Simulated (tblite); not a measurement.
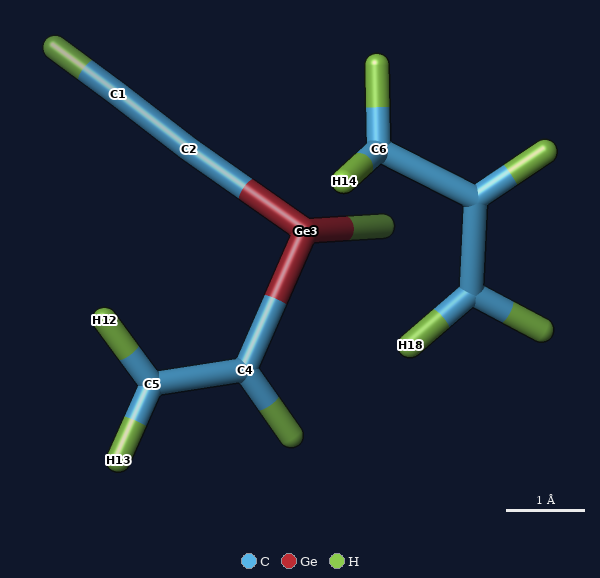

**Figure 1.** The starting structure (stick view, seen at a tilt; atoms are numbered from 1 in the order of the input). Sticks mark near contacts.

# Run report: C7H10Ge, saddle-point search

- system: C7H10Ge
- method: GFN2-xTB saddle search (eigenvector following) and harmonic vibrations, gas phase (tblite 0.8.0)

### The input
```
{"job": {"xc": "GFN2-xTB", "basis": "xTB", "kind": "saddle"}, "charge": 0, "multiplicity": 1}
C     -1.729336     3.029032    -0.305473
C     -1.131619     1.992075    -0.436150
Ge    -0.078342     0.352968    -0.547710
C     -1.435421    -1.065125    -0.344896
C     -2.443517    -0.970327     0.503499
C      1.667206     0.443783     1.089785
C      2.400795    -0.425230     0.153046
C      1.721032    -1.355383    -0.513559
H     -2.274577     3.927368    -0.221838
H      0.528808     0.397694    -1.939155
H     -1.334749    -1.946545    -0.966539
H     -2.565105    -0.102888     1.133252
H     -3.194336    -1.740451     0.604494
H      1.325958    -0.026748     2.002222
H      2.082822     1.427669     1.255023
H      3.413308    -0.162844    -0.126588
H      2.237270    -2.000099    -1.215273
H      0.809804    -1.774950    -0.124141
```

The first line tells a small driver script what to run in tblite; the rest is the geometry in Å.

Launch command:
```bash
OMP_NUM_THREADS=1 python <driver script> task.json out
```

### What the program printed
```
step      E/eV     max force
  0    -592.66397   2.4030
  1    -593.15575   1.7582
  2    -593.51356   1.0765
  3    -593.68366   0.7119
  4    -593.79136   0.4469
  5    -593.88522   0.5262
  6    -593.97120   0.3598
  7    -594.03757   0.3040
  8    -594.09083   0.3477
  9    -594.13451   0.3302
 10    -594.17468   0.2466
 11    -594.19710   0.1575
 12    -594.21316   0.1328
 13    -594.22063   0.1090
 14    -594.22100   0.1473
 15    -594.22267   0.1180
 16    -594.22421   0.1005
 17    -594.22567   0.1730
 18    -594.22453   0.0355
 19    -594.22472   0.0442
 20    -594.22497   0.0691
 21    -594.22545   0.0515
 22    -594.22593   0.0906
 23    -594.22635   0.0255
 24    -594.22627   0.1363
 25    -594.22655   0.0116
 26    -594.22680   0.0195
 27    -594.22691   0.0466
 28    -594.22689   0.0091
 29    -594.22697   0.0120
 30    -594.22702   0.0107
 31    -594.22705   0.0046
 32    -594.22705   0.0014
lowest wavenumbers (cm-1): -92.5 27.0 55.6 75.0 92.0 140.0
```

### Trajectory as extended XYZ (Å, eV, eV/Å), 12 frames, from step=0 to step=32
```
18
Properties=species:S:1:pos:R:3:forces:R:3 step=0 energy=-592.66397
C    -1.7293    3.0290   -0.3055   -0.0130   0.0170   0.0030
C    -1.1316    1.9921   -0.4362    0.0000  -0.0150  -0.0020
Ge   -0.0783    0.3530   -0.5477    0.0230   1.7660   1.6150
C    -1.4354   -1.0651   -0.3449   -0.0020  -0.0020   0.0030
C    -2.4435   -0.9703    0.5035   -0.0130  -0.0040   0.0020
C     1.6672    0.4438    1.0898   -1.7480  -0.0960  -1.6450
C     2.4008   -0.4252    0.1530    0.0070   0.0060   0.0010
C     1.7210   -1.3554   -0.5136    1.7430  -1.6540   0.0260
H    -2.2746    3.9274   -0.2218    0.0010  -0.0020  -0.0010
H     0.5288    0.3977   -1.9392   -0.0040   0.0050   0.0100
H    -1.3347   -1.9465   -0.9665    0.0090  -0.0010   0.0020
H    -2.5651   -0.1029    1.1333    0.0130   0.0100  -0.0140
H    -3.1943   -1.7405    0.6045   -0.0020  -0.0110  -0.0020
H     1.3260   -0.0267    2.0022    0.0000   0.0040  -0.0050
H     2.0828    1.4277    1.2550   -0.0010  -0.0120  -0.0060
H     3.4133   -0.1628   -0.1266    0.0000  -0.0030  -0.0040
H     2.2373   -2.0001   -1.2153   -0.0120   0.0040   0.0140
H     0.8098   -1.7749   -0.1241    0.0000  -0.0130   0.0030
18
Properties=species:S:1:pos:R:3:forces:R:3 step=2 energy=-593.51356
C    -1.7465    3.0649   -0.2813    0.0210   0.0240   0.0460
C    -1.1823    2.0127   -0.4361    0.1240   0.1080   0.2160
Ge   -0.1010    0.4161   -0.4696   -0.0310   0.7460   0.5830
C    -1.4243   -1.0624   -0.3404    0.0580   0.0960   0.1160
C    -2.4274   -0.9620    0.5137   -0.0390   0.0330   0.0680
C     1.5235    0.4320    0.9515   -0.5850  -0.1670  -0.7730
C     2.4194   -0.4449    0.1399   -0.1290   0.1010  -0.0060
C     1.8405   -1.4455   -0.5002    0.6020  -0.8870   0.0980
H    -2.2496    3.9843   -0.1614   -0.0430  -0.0550  -0.0760
H     0.5218    0.3807   -1.8608   -0.0140   0.0890   0.1060
H    -1.3199   -1.9540   -0.9512    0.0760   0.1190   0.0620
H    -2.5370   -0.0595    1.0968   -0.0740  -0.0650   0.0870
H    -3.1695   -1.7323    0.6733    0.0180   0.0390  -0.0930
H     1.2506   -0.0323    1.9017   -0.1500   0.0520  -0.1880
H     1.9619    1.4059    1.1664   -0.1990  -0.0100  -0.1800
H     3.4559   -0.1696   -0.0265   -0.1670   0.0100   0.0510
H     2.3479   -2.0867   -1.1979    0.1970  -0.1460   0.0870
H     0.8361   -1.7474   -0.2177    0.3370  -0.0880  -0.2020
18
Properties=species:S:1:pos:R:3:forces:R:3 step=5 energy=-593.88522
C    -1.8530    3.0712   -0.2476    0.1800  -0.2220   0.0000
C    -1.1411    2.1058   -0.3776   -0.2230   0.4340   0.1970
Ge   -0.0684    0.5281   -0.4667   -0.0940   0.2290   0.1090
C    -1.3638   -0.9587   -0.3639   -0.0580   0.0550   0.0780
C    -2.3394   -0.9347    0.5286    0.0180   0.0190  -0.0030
C     1.4719    0.4313    0.8609   -0.0980  -0.0980  -0.1690
C     2.3666   -0.5390    0.1518   -0.0570  -0.0530  -0.0940
C     1.8384   -1.5971   -0.4442    0.3590  -0.1750   0.1210
H    -2.4733    3.9191   -0.1456    0.0470  -0.0560  -0.0490
H     0.5988    0.5058   -1.8251   -0.0810   0.0960  -0.0360
H    -1.2679   -1.8041   -1.0372    0.0020   0.0980   0.0480
H    -2.4459   -0.0848    1.1861   -0.0600  -0.0440   0.0510
H    -3.0649   -1.7262    0.6452    0.0010   0.0030  -0.0380
H     1.1792    0.0806    1.8570   -0.0720   0.0160  -0.2490
H     1.9593    1.3996    0.9921   -0.0670  -0.0730  -0.0570
H     3.4152   -0.2891    0.0334   -0.1060   0.0300  -0.0030
H     2.3762   -2.2487   -1.1095    0.2070  -0.1450   0.2310
H     0.8121   -1.8591   -0.2379    0.1030  -0.1140  -0.1370
18
Properties=species:S:1:pos:R:3:forces:R:3 step=8 energy=-594.09083
C    -1.7951    3.1568   -0.1827    0.0710  -0.0730   0.0000
C    -1.1487    2.1523   -0.3346   -0.0860   0.1890   0.0530
Ge   -0.1280    0.5543   -0.5482   -0.0710   0.1280   0.0030
C    -1.3864   -0.9531   -0.4268   -0.0620   0.0620   0.0600
C    -2.2869   -0.9869    0.5413    0.0140  -0.0020  -0.0130
C     1.3795    0.4470    0.7674    0.0020  -0.0820  -0.0810
C     2.3220   -0.5304    0.1407   -0.0910  -0.2960  -0.1570
C     1.8984   -1.6907   -0.3466    0.3030   0.1320   0.1080
H    -2.3557    4.0405   -0.0581    0.0000  -0.0220  -0.0060
H     0.5243    0.5959   -1.9121   -0.0930   0.0380  -0.0440
H    -1.3340   -1.7572   -1.1503    0.0040   0.0540   0.0170
H    -2.3411   -0.1813    1.2579   -0.0640  -0.0140   0.0380
H    -3.0005   -1.7870    0.6693    0.0140  -0.0220  -0.0270
H     1.0421    0.1139    1.7519   -0.0370  -0.0190  -0.1120
H     1.8491    1.4219    0.8999    0.0020  -0.0330  -0.0150
H     3.3515   -0.2185    0.0135   -0.0340  -0.0280   0.0100
H     2.5338   -2.3747   -0.8888    0.0410   0.0400   0.2120
H     0.8755   -2.0027   -0.1936    0.0850  -0.0520  -0.0460
18
Properties=species:S:1:pos:R:3:forces:R:3 step=11 energy=-594.19710
C    -1.7444    3.1977   -0.1069    0.0500  -0.0700  -0.0070
C    -1.1342    2.1822   -0.3208   -0.0650   0.1090   0.0330
Ge   -0.1865    0.5518   -0.6161   -0.0190   0.0480  -0.0060
C    -1.4572   -0.9327   -0.4244   -0.0570   0.0040   0.0470
C    -2.3511   -0.9782    0.5503    0.0350   0.0160  -0.0310
C     1.3474    0.4399    0.6628    0.0290  -0.0480  -0.0340
C     2.3586   -0.5290    0.1412   -0.0350  -0.1400  -0.0630
C     2.0377   -1.7339   -0.3043    0.0620   0.0950   0.0410
H    -2.2761    4.0902    0.0714    0.0140  -0.0200  -0.0080
H     0.3598    0.5734   -2.0277   -0.0430   0.0320   0.0020
H    -1.4027   -1.7437   -1.1410   -0.0070   0.0310   0.0310
H    -2.4277   -0.1787    1.2736   -0.0110  -0.0300  -0.0290
H    -3.0459   -1.7960    0.6727    0.0050  -0.0040  -0.0040
H     0.9701    0.1192    1.6374    0.0070  -0.0030  -0.0440
H     1.7886    1.4280    0.7995   -0.0010  -0.0280  -0.0140
H     3.3880   -0.1909    0.1087   -0.0440  -0.0160   0.0050
H     2.7629   -2.4218   -0.7090   -0.0050   0.0430   0.1030
H     1.0128   -2.0775   -0.2674    0.0840  -0.0200  -0.0210
18
Properties=species:S:1:pos:R:3:forces:R:3 step=14 energy=-594.22100
C    -1.6890    3.1931   -0.0156    0.0340  -0.0620  -0.0110
C    -1.1329    2.1555   -0.2666   -0.0490   0.0830   0.0180
Ge   -0.2418    0.5098   -0.6424    0.0040  -0.0010   0.0060
C    -1.5274   -0.9529   -0.3969    0.0350   0.0150  -0.0090
C    -2.4756   -0.9415    0.5235   -0.0240  -0.0150   0.0060
C     1.3463    0.4317    0.5708    0.0470  -0.0090   0.0030
C     2.4106   -0.5260    0.1453    0.0500   0.0420   0.0120
C     2.1775   -1.7477   -0.2981   -0.0320  -0.0840  -0.0310
H    -2.1765    4.1034    0.1957    0.0100  -0.0240  -0.0020
H     0.1984    0.5567   -2.0892   -0.0010   0.0040  -0.0020
H    -1.4341   -1.8102   -1.0495    0.0160  -0.0350  -0.0240
H    -2.6005   -0.0998    1.1854   -0.0130   0.0420   0.0280
H    -3.1721   -1.7564    0.6561    0.0050  -0.0040  -0.0020
H     0.9831    0.1609    1.5667    0.0070   0.0050  -0.0160
H     1.7567    1.4403    0.6516   -0.0030  -0.0230  -0.0050
H     3.4348   -0.1701    0.2281   -0.1260  -0.0290  -0.0070
H     2.9764   -2.4189   -0.5774   -0.1050   0.0590   0.0330
H     1.1662   -2.1279   -0.3875    0.1430   0.0350   0.0030
18
Properties=species:S:1:pos:R:3:forces:R:3 step=17 energy=-594.22567
C    -1.7256    3.2132    0.0276    0.0140  -0.0280  -0.0040
C    -1.1516    2.1942   -0.2552   -0.0170   0.0320   0.0080
Ge   -0.2306    0.5769   -0.6816   -0.0050   0.0030   0.0000
C    -1.4745   -0.9259   -0.4702   -0.0340  -0.0050   0.0360
C    -2.3785   -0.9858    0.4941    0.0320   0.0060  -0.0370
C     1.3511    0.4637    0.5372    0.0160  -0.0130  -0.0020
C     2.3679   -0.5426    0.1122   -0.0050  -0.1600  -0.0530
C     2.0925   -1.8073   -0.1696    0.0010   0.1640   0.0550
H    -2.2306    4.1066    0.2664    0.0050  -0.0120   0.0010
H     0.2076    0.6769   -2.1269   -0.0020   0.0030   0.0050
H    -1.3889   -1.7455   -1.1728    0.0010   0.0070   0.0150
H    -2.4920   -0.1821    1.2066    0.0010  -0.0060  -0.0180
H    -3.0482   -1.8248    0.6167    0.0060   0.0050  -0.0060
H     0.9682    0.2135    1.5303    0.0040  -0.0010  -0.0070
H     1.8019    1.4544    0.6090   -0.0020  -0.0130   0.0010
H     3.3906   -0.1844    0.0416   -0.0870  -0.0490  -0.0110
H     2.8577   -2.5087   -0.4572   -0.0150   0.0170   0.0080
H     1.0830   -2.1924   -0.1082    0.0880   0.0490   0.0100
18
Properties=species:S:1:pos:R:3:forces:R:3 step=20 energy=-594.22497
C    -1.7218    3.1707    0.0516    0.0020  -0.0050   0.0000
C    -1.1484    2.1534   -0.2368   -0.0040   0.0070   0.0020
Ge   -0.2321    0.5332   -0.6593    0.0020   0.0000   0.0030
C    -1.4860   -0.9549   -0.4118   -0.0520  -0.0150   0.0430
C    -2.4622   -0.9399    0.4819    0.0510   0.0180  -0.0410
C     1.3769    0.4673    0.5251    0.0050   0.0040   0.0110
C     2.4036   -0.5435    0.1374    0.0100  -0.0120  -0.0060
C     2.1317   -1.7781   -0.2448   -0.0090   0.0120   0.0060
H    -2.2253    4.0638    0.2940    0.0000  -0.0020   0.0010
H     0.1822    0.6135   -2.1126   -0.0010   0.0010   0.0010
H    -1.3497   -1.8297   -1.0373   -0.0100   0.0280   0.0310
H    -2.6293   -0.0801    1.1149    0.0110  -0.0300  -0.0340
H    -3.1399   -1.7697    0.6197    0.0010   0.0010  -0.0010
H     1.0240    0.2634    1.5407    0.0060   0.0040  -0.0170
H     1.8198    1.4651    0.5436   -0.0050  -0.0140   0.0000
H     3.4359   -0.2157    0.1982   -0.0360  -0.0130  -0.0060
H     2.9065   -2.4838   -0.4928   -0.0080   0.0020   0.0010
H     1.1142   -2.1351   -0.3118    0.0350   0.0130   0.0050
18
Properties=species:S:1:pos:R:3:forces:R:3 step=23 energy=-594.22635
C    -1.7231    3.1490    0.0794    0.0010  -0.0010   0.0000
C    -1.1483    2.1346   -0.2163   -0.0010   0.0020   0.0010
Ge   -0.2325    0.5152   -0.6430   -0.0010   0.0010   0.0000
C    -1.4884   -0.9672   -0.3761   -0.0180  -0.0060   0.0170
C    -2.5177   -0.9061    0.4522    0.0180   0.0050  -0.0160
C     1.3934    0.4640    0.5187   -0.0010  -0.0010  -0.0010
C     2.4246   -0.5405    0.1276   -0.0040   0.0100   0.0030
C     2.1617   -1.7740   -0.2616    0.0030  -0.0100  -0.0040
H    -2.2274    4.0400    0.3274    0.0000   0.0000   0.0010
H     0.1657    0.5906   -2.1012    0.0000   0.0010   0.0000
H    -1.3108   -1.8773   -0.9360   -0.0030   0.0080   0.0100
H    -2.7268   -0.0108    1.0184    0.0040  -0.0080  -0.0110
H    -3.1988   -1.7316    0.5987    0.0020  -0.0010   0.0000
H     1.0574    0.2673    1.5408   -0.0010  -0.0010   0.0010
H     1.8288    1.4649    0.5224    0.0000   0.0010   0.0010
H     3.4537   -0.2084    0.1937    0.0110   0.0060   0.0000
H     2.9408   -2.4743   -0.5106    0.0000   0.0000  -0.0010
H     1.1479   -2.1355   -0.3344   -0.0120  -0.0060   0.0000
18
Properties=species:S:1:pos:R:3:forces:R:3 step=26 energy=-594.22680
C    -1.7202    3.1411    0.0876    0.0000   0.0000   0.0000
C    -1.1477    2.1252   -0.2070    0.0000   0.0000   0.0000
Ge   -0.2335    0.5038   -0.6298    0.0000  -0.0010   0.0000
C    -1.4891   -0.9759   -0.3478   -0.0140  -0.0080   0.0090
C    -2.5505   -0.8878    0.4363    0.0140   0.0070  -0.0090
C     1.3998    0.4590    0.5218    0.0000  -0.0010  -0.0010
C     2.4358   -0.5372    0.1218   -0.0010   0.0020   0.0010
C     2.1790   -1.7676   -0.2814    0.0010  -0.0020  -0.0010
H    -2.2227    4.0335    0.3346    0.0000   0.0000   0.0000
H     0.1583    0.5724   -2.0901    0.0000   0.0000   0.0000
H    -1.2846   -1.9078   -0.8610   -0.0050   0.0140   0.0110
H    -2.7868    0.0292    0.9553    0.0060  -0.0150  -0.0110
H    -3.2311   -1.7122    0.5912    0.0000   0.0010   0.0010
H     1.0726    0.2577    1.5459    0.0000  -0.0010   0.0010
H     1.8287    1.4627    0.5253    0.0000   0.0010   0.0010
H     3.4636   -0.2013    0.1940    0.0020   0.0010   0.0000
H     2.9616   -2.4618   -0.5363    0.0000   0.0010   0.0000
H     1.1668   -2.1330   -0.3604   -0.0030  -0.0010   0.0000
18
Properties=species:S:1:pos:R:3:forces:R:3 step=29 energy=-594.22697
C    -1.7175    3.1390    0.0883    0.0000   0.0000   0.0000
C    -1.1468    2.1211   -0.2033    0.0000   0.0000   0.0000
Ge   -0.2342    0.4974   -0.6208    0.0000   0.0000   0.0000
C    -1.4907   -0.9797   -0.3304   -0.0100  -0.0030   0.0060
C    -2.5694   -0.8769    0.4277    0.0100   0.0030  -0.0060
C     1.4014    0.4527    0.5276    0.0010  -0.0010   0.0010
C     2.4422   -0.5337    0.1156    0.0000   0.0000   0.0000
C     2.1913   -1.7635   -0.2933    0.0010   0.0000   0.0000
H    -2.2185    4.0329    0.3325    0.0000   0.0000   0.0000
H     0.1562    0.5607   -2.0818    0.0000   0.0000   0.0000
H    -1.2723   -1.9229   -0.8160   -0.0030   0.0070   0.0060
H    -2.8197    0.0513    0.9190    0.0030  -0.0080  -0.0060
H    -3.2504   -1.7000    0.5877    0.0000   0.0010   0.0000
H     1.0777    0.2400    1.5505    0.0010   0.0000  -0.0020
H     1.8245    1.4590    0.5393    0.0000  -0.0020   0.0000
H     3.4681   -0.1909    0.1828   -0.0010   0.0000   0.0000
H     2.9770   -2.4508   -0.5575   -0.0010   0.0010   0.0000
H     1.1811   -2.1356   -0.3679    0.0010   0.0000   0.0000
18
Properties=species:S:1:pos:R:3:forces:R:3 step=32 energy=-594.22705
C    -1.7130    3.1378    0.0855    0.0000   0.0000   0.0000
C    -1.1448    2.1169   -0.2005    0.0000   0.0000   0.0000
Ge   -0.2354    0.4894   -0.6097    0.0000   0.0000   0.0000
C    -1.4950   -0.9831   -0.3101   -0.0010   0.0000   0.0010
C    -2.5915   -0.8639    0.4192    0.0010   0.0000  -0.0010
C     1.4016    0.4427    0.5373    0.0000   0.0000   0.0000
C     2.4496   -0.5281    0.1070    0.0000   0.0000   0.0000
C     2.2083   -1.7579   -0.3080    0.0000   0.0000   0.0000
H    -2.2118    4.0342    0.3250    0.0000   0.0000   0.0000
H     0.1551    0.5449   -2.0709    0.0000   0.0000   0.0000
H    -1.2632   -1.9381   -0.7650    0.0000   0.0010   0.0010
H    -2.8551    0.0759    0.8800    0.0000  -0.0010  -0.0010
H    -3.2742   -1.6845    0.5845    0.0000   0.0000   0.0000
H     1.0812    0.2105    1.5569    0.0000   0.0000   0.0000
H     1.8159    1.4521    0.5643    0.0000   0.0000   0.0000
H     3.4720   -0.1736    0.1644    0.0000   0.0000   0.0000
H     2.9987   -2.4340   -0.5863    0.0000   0.0000   0.0000
H     1.2017   -2.1412   -0.3736    0.0000   0.0000   0.0000
```

### Key numbers

| quantity | value |
| --- | --- |
| outcome | converged |
| total energy | −594.2270 eV |
| point group | C1 |
| hardware | 1 CPU thread, shared host |
| wall time | 15 s |
| peak memory | 0.2 GiB |

Hardware: one thread of Arm Neoverse N1. The machine was shared with other jobs.
